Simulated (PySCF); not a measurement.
# C7H15OPSi: what the fields show

```yaml
atoms:
  - { symbol: C, position_ang: [-2.5829, -2.7817, 0.5845] }
  - { symbol: C, position_ang: [-1.8528, -1.6007, 0.1671] }
  - { symbol: C, position_ang: [-1.2469, -0.6070, -0.1884] }
  - { symbol: P, position_ang: [-0.4244, 0.8288, -0.8201] }
  - { symbol: O, position_ang: [-0.8881, 1.2693, -2.1741] }
  - { symbol: C, position_ang: [-0.6823, 2.1083, 0.4385] }
  - { symbol: Si, position_ang: [-0.2613, 3.8154, -0.2765] }
  - { symbol: C, position_ang: [1.3359, 0.3709, -0.7841] }
  - { symbol: C, position_ang: [1.9171, -0.0918, 0.5441] }
  - { symbol: C, position_ang: [3.3530, -0.5775, 0.4152] }
  - { symbol: H, position_ang: [-1.9338, -3.4702, 1.1468] }
  - { symbol: H, position_ang: [-3.4329, -2.5097, 1.2292] }
  - { symbol: H, position_ang: [-2.9795, -3.3217, -0.2892] }
  - { symbol: H, position_ang: [-1.7535, 2.1022, 0.6975] }
  - { symbol: H, position_ang: [-0.1145, 1.8949, 1.3577] }
  - { symbol: H, position_ang: [1.0675, 3.7783, -0.9570] }
  - { symbol: H, position_ang: [-0.1749, 4.7870, 0.8584] }
  - { symbol: H, position_ang: [-1.3122, 4.2698, -1.2253] }
  - { symbol: H, position_ang: [1.8737, 1.2470, -1.1856] }
  - { symbol: H, position_ang: [1.4193, -0.4161, -1.5535] }
  - { symbol: H, position_ang: [1.8750, 0.7338, 1.2748] }
  - { symbol: H, position_ang: [1.2858, -0.8971, 0.9568] }
  - { symbol: H, position_ang: [3.7565, -0.9017, 1.3862] }
  - { symbol: H, position_ang: [3.4222, -1.4300, -0.2788] }
  - { symbol: H, position_ang: [4.0099, 0.2171, 0.0272] }
```

Geometry: PBE0-D3(BJ)/def2-SVP.

The calculation used PBE0/pcSseg-1, SCF density, gas phase, non-relativistic (PySCF 2.14.0).

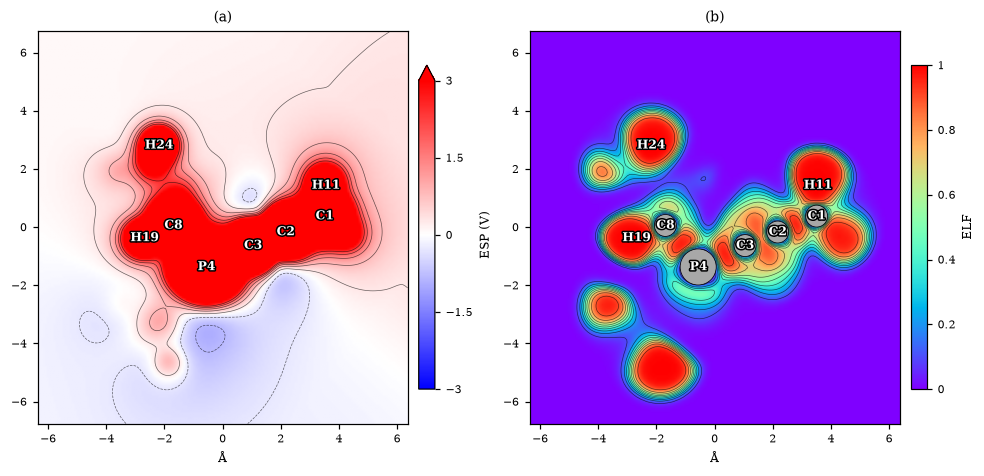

Figure 1. (a) molecular electrostatic potential; (b) ELF on the plane of atoms C3, P4 and C8. Grey discs cover the atomic cores in the ELF map.

Read the bonding off the picture.

- The section cuts through C, P and H sites.
- C–C (1.22 Å): the ELF peaks at about 0.85 between the atoms (a multiple bond).
- C–P (1.77 Å): the ELF peaks at about 0.95 between the atoms (a covalent bond).
- C–H (1.10 Å): the ELF climbs to about 1 towards the hydrogen, as it does in any bond to H; a covalent bond by its length.
- C–P (1.82 Å): the ELF peaks at about 0.95 between the atoms: a covalent bond.
- In this plane, outside the dense part of the molecule, the potential is most negative (−1.0 V) near O5, which lies off the plane.

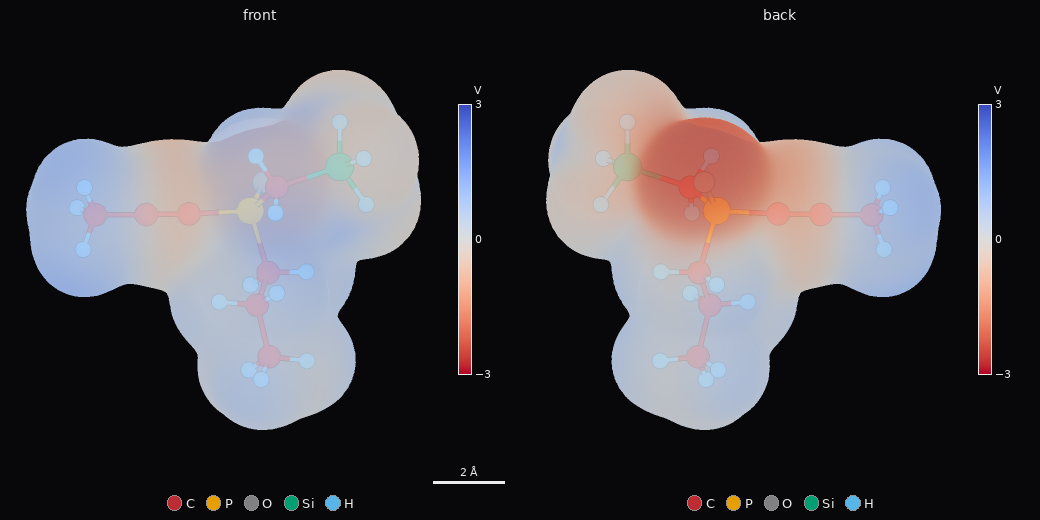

Figure 2. The electrostatic potential painted on the density surface at 0.001 e/bohr³, seen from the front and from behind; red is negative and blue positive.

Where is the surface potential most negative and most positive?

The most negative region (about −2.3 V) lies over O5, the most positive (about +1.0 V) over H11, H12 and H15. O5 is a likely acceptor of a hydrogen bond.

What dipole moment does the calculation give?

Its dipole moment is 5.11 D.

Run time: the PBE0/pcSseg-1 NMR shielding run behind this (25 atoms in its input) took 2.5 min of wall time on one thread of Intel Xeon Platinum 8259CL, with a peak memory of 1.3 GiB. The host was shared, so the time is rough.
